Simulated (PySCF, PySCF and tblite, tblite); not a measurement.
**C5H6BF2N: a path driven as rotation about a bond, and NMR exchange**

How fast is rotation about a bond in C5H6BF2N (`CC(C)=C(C#N)B(F)F`), and when do the exchanging lines merge?

Computed with tblite 0.8.0 (tight binding) and PySCF 2.14.0 (DFT, with response routines of our own); each step states its level. Atoms count from 0 throughout.

## 1. The molecule as given

15 atoms, charge 0, multiplicity 1; geometry from: force field or distance geometry start.

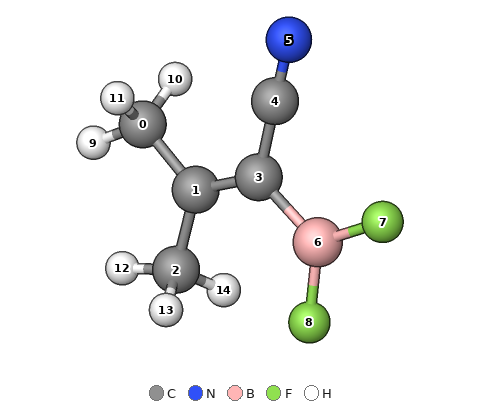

The starting geometry (carbon grey, nitrogen blue, boron pink, fluorine green, hydrogen white), atoms numbered.

## 2. GFN2-xTB relaxation, start minimum

Job settings and geometry (Å):

```
{"job": {"xc": "GFN2-xTB", "basis": "xTB", "kind": "relax"}, "charge": 0, "multiplicity": 1}
C     -1.827100     0.027600     0.112800
C     -0.360400    -0.243200    -0.038900
C      0.077800    -1.668800    -0.329400
C      0.547100     0.765000     0.105700
C      0.107800     2.102200     0.412200
N     -0.247500     3.181300     0.634700
B      2.117400     0.584200    -0.017700
F      2.984200     1.734300     0.164400
F      2.735500    -0.698400    -0.299900
H     -2.453400    -0.884300    -0.024600
H     -2.157500     0.773900    -0.647300
H     -2.052500     0.424100     1.130700
H     -0.805900    -2.348500    -0.405200
H      0.721900    -2.050300     0.479200
H      0.608100    -1.691000    -1.298600
```

Command:

```bash
$ OMP_NUM_THREADS=1 python ens_run.py task.json out
```

This one command runs the whole study; its stages follow in the order run.

What it wrote:

```text
step      E/eV     max force
  0    -745.67945    3.670
  1    -746.06480    3.556
  2    -745.35352    8.319
  3    -746.31141    1.234
  4    -746.36165    1.088
  5    -746.38977    0.456
  6    -746.39524    0.203
  7    -746.39903    0.133
  8    -746.40029    0.138
  9    -746.40163    0.071
 10    -746.40202    0.049
 11    -746.40239    0.052
 12    -746.40266    0.056
 13    -746.40295    0.059
 14    -746.40325    0.060
 15    -746.40361    0.052
 16    -746.40401    0.056
 17    -746.40443    0.048
 18    -746.40479    0.046
 19    -746.40504    0.048
 20    -746.40525    0.049
 21    -746.40545    0.038
 22    -746.40561    0.035
 23    -746.40570    0.022
 24    -746.40573    0.010
 25    -746.40574    0.010
 26    -746.40576    0.010
 27    -746.40577    0.011
 28    -746.40578    0.008
 29    -746.40579    0.007
 30    -746.40580    0.006
 31    -746.40581    0.007
 32    -746.40581    0.004
 33    -746.40581    0.005
 34    -746.40582    0.004
 35    -746.40582    0.003
 36    -746.40582    0.002
 37    -746.31278    1.319
 38    -746.38526    0.683
 39    -746.40168    1.201
 40    -746.40042    1.545
 41    -746.41223    0.145
 42    -746.41311    0.078
 43    -746.41367    0.060
 44    -746.41380    0.027
 45    -746.41397    0.026
 46    -746.41408    0.032
 47    -746.41423    0.034
 48    -746.41436    0.030
 49    -746.41454    0.032
 50    -746.41477    0.040
 51    -746.41503    0.047
 52    -746.41527    0.050
 53    -746.41547    0.048
 54    -746.41566    0.039
 55    -746.41587    0.045
 56    -746.41611    0.045
 57    -746.41638    0.062
 58    -746.41675    0.071
 59    -746.41734    0.076
 60    -746.41825    0.099
 61    -746.41934    0.088
 62    -746.42040    0.089
 63    -746.42140    0.097
 64    -746.42278    0.151
 65    -746.42309    0.232
 66    -746.42650    0.154
 67    -746.42876    0.104
 68    -746.43096    0.147
 69    -746.43179    0.106
 70    -746.43297    0.097
 71    -746.43602    0.224
 72    -746.43759    0.126
 73    -746.43873    0.101
 74    -746.43924    0.165
 75    -746.44017    0.069
 76    -746.44069    0.063
 77    -746.44166    0.049
 78    -746.44207    0.047
 79    -746.44272    0.054
 80    -746.44341    0.053
 81    -746.44399    0.045
 82    -746.44438    0.039
 83    -746.44469    0.031
 84    -746.44494    0.025
 85    -746.44510    0.025
 86    -746.44519    0.021
 87    -746.44524    0.014
 88    -746.44528    0.014
 89    -746.44532    0.014
 90    -746.44534    0.015
 91    -746.44536    0.010
 92    -746.44537    0.008
 93    -746.44538    0.008
 94    -746.44539    0.008
 95    -746.44540    0.012
 96    -746.44543    0.012
 97    -746.44546    0.016
 98    -746.44549    0.014
 99    -746.44551    0.012
100    -746.44553    0.011
101    -746.44556    0.009
102    -746.44558    0.012
103    -746.44559    0.017
104    -746.44559    0.028
105    -746.44560    0.007
106    -746.44560    0.012
107    -746.44562    0.033
108    -746.44564    0.046
109    -746.44567    0.037
110    -746.44570    0.015
111    -746.44572    0.019
112    -746.44574    0.038
113    -746.44577    0.041
114    -746.44578    0.023
115    -746.44579    0.006
116    -746.44580    0.015
117    -746.44580    0.021
118    -746.44581    0.016
119    -746.44581    0.005
120    -746.44581    0.003
```

Relaxing gained 0.766 eV and moved the atoms by 0.43 Å on average (rms).

## 3. Relaxed scan, rotation

Job settings and geometry (Å):

```
{"job": {"xc": "GFN2-xTB", "basis": "xTB", "coordinate": [["t", [7, 6, 3, 1], 0.25], ["t", [7, 6, 3, 4], 0.25], ["t", [8, 6, 3, 1], 0.25], ["t", [8, 6, 3, 4], 0.25]], "kind": "drive"}, "charge": 0, "multiplicity": 1}
C     -1.803335     0.016947     0.132497
C     -0.344561    -0.226598    -0.050267
C      0.026097    -1.620203    -0.428518
C      0.577668     0.755678     0.130018
C      0.127885     2.050755     0.493284
N     -0.219349     3.103959     0.785346
B      2.118066     0.611234    -0.009529
F      2.940700     1.627458     0.150071
F      2.732731    -0.527524    -0.285099
H     -2.221434    -0.736571     0.799484
H     -2.310116    -0.084585    -0.827951
H     -2.007483     1.006522     0.531980
H     -0.830742    -2.145261    -0.843243
H      0.358551    -2.160832     0.458470
H      0.844016    -1.642621    -1.142754
```

What it wrote:

```text
point  coordinate     E/eV
  0    102.500     -746.43737
  1    117.400     -746.41574
  2    132.300     -746.39297
  3    147.300     -746.35940
  4    162.400     -746.33081
  5    177.600     -746.31473
  6    192.800     -746.31988
  7    207.900     -746.34491
  8    223.000     -746.38290
  9    237.900     -746.41573
 10    252.700     -746.43573
 11    267.600     -746.44314
```

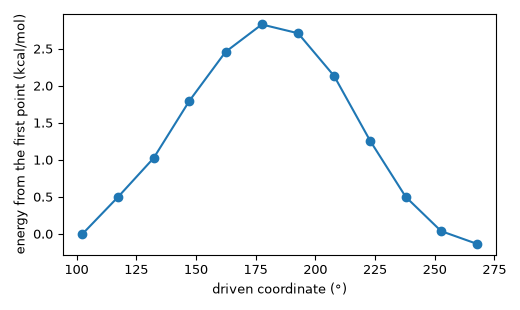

Energy along the scan.

## 4. Nudged elastic band, leg 1

The job, as its differences from that of step 3:

```diff
@@ -1,2 +1,2 @@
-{"job": {"xc": "GFN2-xTB", "basis": "xTB", "coordinate": [["t", [7, 6, 3, 1], 0.25], ["t", [7, 6, 3, 4], 0.25], ["t", [8, 6, 3, 1], 0.25], ["t", [8, 6, 3, 4], 0.25]], "kind": "drive"}, "charge": 0, "multiplicity": 1}
+{"job": {"xc": "GFN2-xTB", "basis": "xTB", "kind": "neb"}, "charge": 0, "multiplicity": 1}
 C     -1.803335     0.016947     0.132497
```

What it wrote:

```text
image   E - E0 / eV
  0       0.0000
  1       0.0370
  2       0.0835
  3       0.1306
  4       0.0905
  5       0.0195
  6       0.0003
```

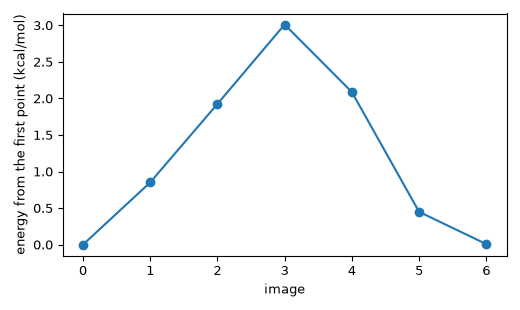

Energy along the band.

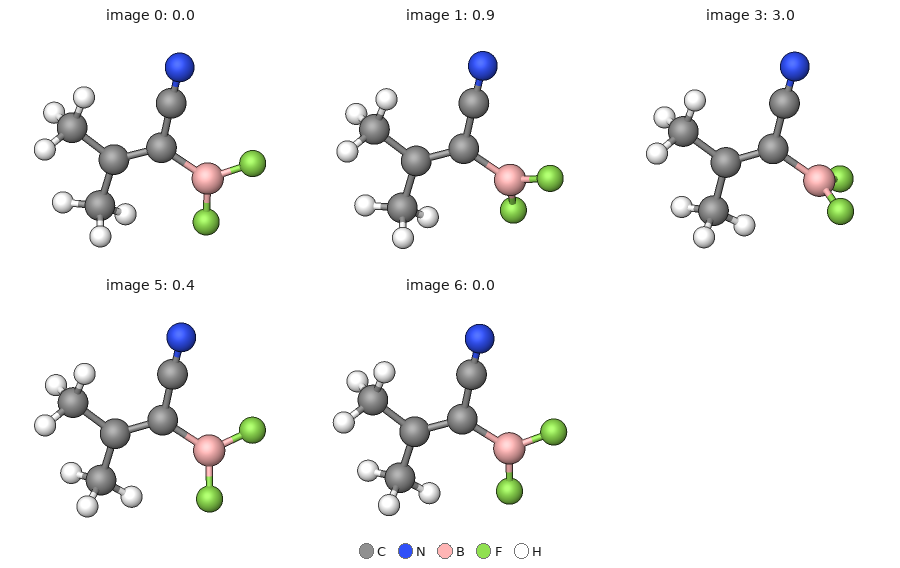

Images along the band, with energies in kcal/mol.

## 5. Saddle search, leg 1

Job settings and geometry (Å):

```
{"job": {"xc": "GFN2-xTB", "basis": "xTB", "kind": "saddle"}, "charge": 0, "multiplicity": 1}
C     -1.825080    -0.005466     0.174224
C     -0.359701    -0.219556    -0.009339
C      0.070072    -1.630575    -0.247464
C      0.541023     0.780094     0.049364
C      0.126222     2.109426     0.289602
N     -0.185161     3.198555     0.472492
B      2.099313     0.600511    -0.113815
F      2.899727     0.407796     0.911867
F      2.713949     0.636722    -1.276233
H     -2.219653    -0.728250     0.886953
H     -2.338782    -0.165107    -0.774193
H     -2.043564     1.000740     0.521432
H     -0.641027    -2.143924    -0.891770
H      0.101974    -2.166281     0.702315
H      1.060689    -1.674684    -0.695434
```

What it wrote:

```text
step      E/eV     max force
  0    -746.31524   0.0156
  1    -746.31716   0.1424
  2    -746.31602   0.0481
  3    -746.31566   0.0127
  4    -746.31619   0.0157
  5    -746.31668   0.0213
  6    -746.31721   0.0159
  7    -746.31800   0.0313
  8    -746.31878   0.0444
  9    -746.31946   0.0403
 10    -746.32012   0.0684
 11    -746.32079   0.0420
 12    -746.32111   0.0385
 13    -746.32132   0.0204
 14    -746.32133   0.0524
 15    -746.32138   0.0340
 16    -746.32147   0.0206
 17    -746.32149   0.0062
 18    -746.32149   0.0024
lowest wavenumbers (cm-1): -48.4 60.7 98.1 98.6 116.1 140.3
```

Point group Cs; 1 imaginary mode, 48i cm⁻¹, carried by F7, F8. Steps downhill from it reached both ends.

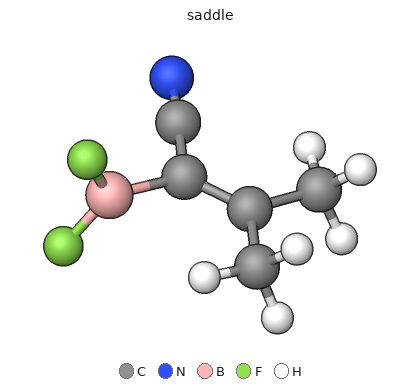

The saddle point.

## 6. Shieldings, start: PBE0/pcSseg-1

Job settings and geometry (Å):

```
{"job": {"kind": "nmr", "xc": "PBE0", "basis": "pcSseg-1", "pop": false}, "charge": 0, "multiplicity": 1}
C     -1.803335     0.016947     0.132497
C     -0.344561    -0.226598    -0.050267
C      0.026097    -1.620203    -0.428518
C      0.577668     0.755678     0.130018
C      0.127885     2.050755     0.493284
N     -0.219349     3.103959     0.785346
B      2.118066     0.611234    -0.009529
F      2.940700     1.627458     0.150071
F      2.732731    -0.527524    -0.285099
H     -2.221434    -0.736571     0.799484
H     -2.310116    -0.084585    -0.827951
H     -2.007483     1.006522     0.531980
H     -0.830742    -2.145261    -0.843243
H      0.358551    -2.160832     0.458470
H      0.844016    -1.642621    -1.142754
```

What it wrote:

```text
coarse grid: 13472 points
cycle   1  E = -472.8026640029  dE =  1.211e+00  |g| = 7.491e-01  |ddm| = 3.662e+00
cycle   2  E = -472.6026187668  dE =  2.000e-01  |g| = 1.277e+00  |ddm| = 1.532e+00
cycle   3  E = -472.8966489638  dE = -2.940e-01  |g| = 2.622e-01  |ddm| = 1.116e+00
cycle   4  E = -472.9111036992  dE = -1.445e-02  |g| = 6.049e-02  |ddm| = 2.177e-01
cycle   5  E = -472.9117410258  dE = -6.373e-04  |g| = 2.083e-02  |ddm| = 5.891e-02
cycle   6  E = -472.9118337573  dE = -9.273e-05  |g| = 2.485e-03  |ddm| = 1.908e-02
cycle   7  E = -472.9118347644  dE = -1.007e-06  |g| = 1.529e-03  |ddm| = 3.760e-03
final grid: 133680 points
cycle   8  E = -472.9718896625  dE = -6.101e-05  |g| = 7.835e-03  |ddm| = 3.124e-02
cycle   9  E = -472.9718783987  dE =  1.126e-05  |g| = 1.023e-02  |ddm| = 1.478e-02
cycle  10  E = -472.9719033405  dE = -2.494e-05  |g| = 2.033e-03  |ddm| = 9.609e-03
cycle  11  E = -472.9719043869  dE = -1.046e-06  |g| = 1.908e-04  |ddm| = 1.869e-03
cycle  12  E = -472.9719043928  dE = -5.939e-09  |g| = 1.005e-04  |ddm| = 1.779e-04
cycle  13  E = -472.9719043942  dE = -1.420e-09  |g| = 5.640e-05  |ddm| = 1.036e-04
cycle  14  E = -472.9719043949  dE = -6.419e-10  |g| = 1.257e-05  |ddm| = 4.914e-05
converged SCF energy = -472.9719043949

GIAO shielding tensors (ppm)
atom      isotropic    diamagn.    paramagn.     s11        s22        s33       span
  0 C      154.769     248.559     -93.790    138.813    144.530    180.963     42.150
  1 C      -12.558     259.995    -272.552   -147.169    -54.743    164.239    311.408
  2 C      160.700     248.502     -87.802    144.828    154.613    182.659     37.830
  3 C       84.044     256.606    -172.562     -7.440    109.235    150.337    157.777
  4 C       64.811     260.602    -195.790    -52.847    -45.897    293.177    346.024
  5 N      -55.623     341.529    -397.152   -211.673   -173.850    218.654    430.327
  6 B       77.969     193.835    -115.866     66.610     81.574     85.723     19.113
  7 F      246.114     464.804    -218.689     91.364    289.520    357.459    266.096
  8 F      249.186     469.321    -220.135     99.691    275.214    372.653    272.962
  9 H       29.578      29.402       0.176     25.963     28.202     34.569      8.606
 10 H       29.508      29.169       0.338     26.296     27.394     34.833      8.537
 11 H       28.401      31.069      -2.668     23.463     29.055     32.684      9.221
 12 H       29.814      30.037      -0.223     25.385     29.610     34.447      9.062
 13 H       29.367      29.421      -0.053     25.750     27.652     34.701      8.951
 14 H       28.791      30.364      -1.573     23.789     29.468     33.116      9.327
```

Run time: 19 s. Hardware: 1 thread of Intel Xeon 6975P-C, shared host; peak memory 0.81 GiB.

In short: HOMO -8.07 eV, LUMO -2.18 eV; dipole 5.39 D.

(Part 1 of 2 ends here.)
